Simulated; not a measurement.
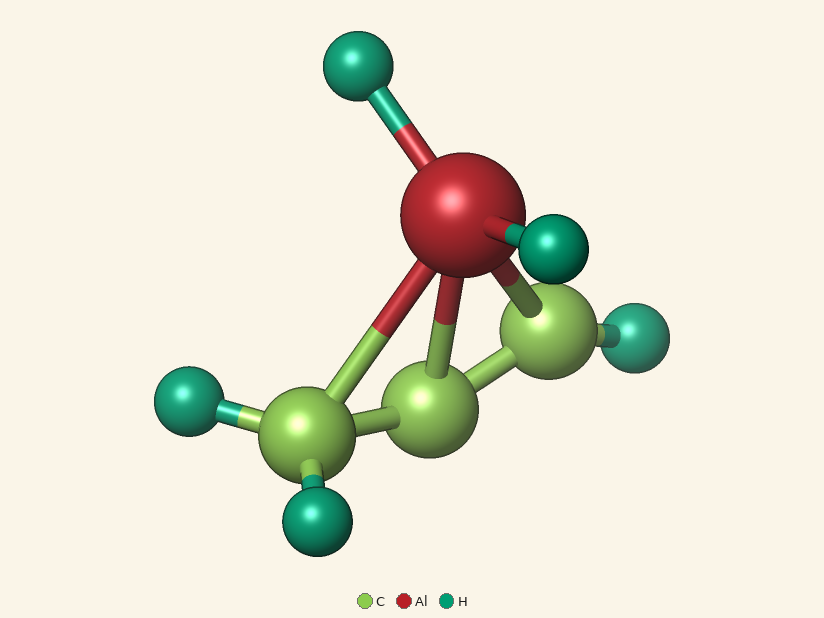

The computed structure is the end point of a PBE0-D4/def2-TZVP optimisation. No frequency run is at hand to confirm it as a minimum. Method: RKS PBE0-D4/def2-TZVPP.

What does the calculation give?

The species is C3H5Al.
- HOMO energy (Kohn–Sham orbital): −7.64 eV
- LUMO energy (Kohn–Sham orbital): −0.80 eV
- HOMO–LUMO gap: 6.83 eV
- dispersion correction: −14.0 kJ/mol

Run time: a run of the PBE0-D4/def2-TZVPP calculation behind this (9 atoms in its input) needed 2.8 s on 2 threads of Arm Neoverse V1. The host was shared, and the program was a development build.
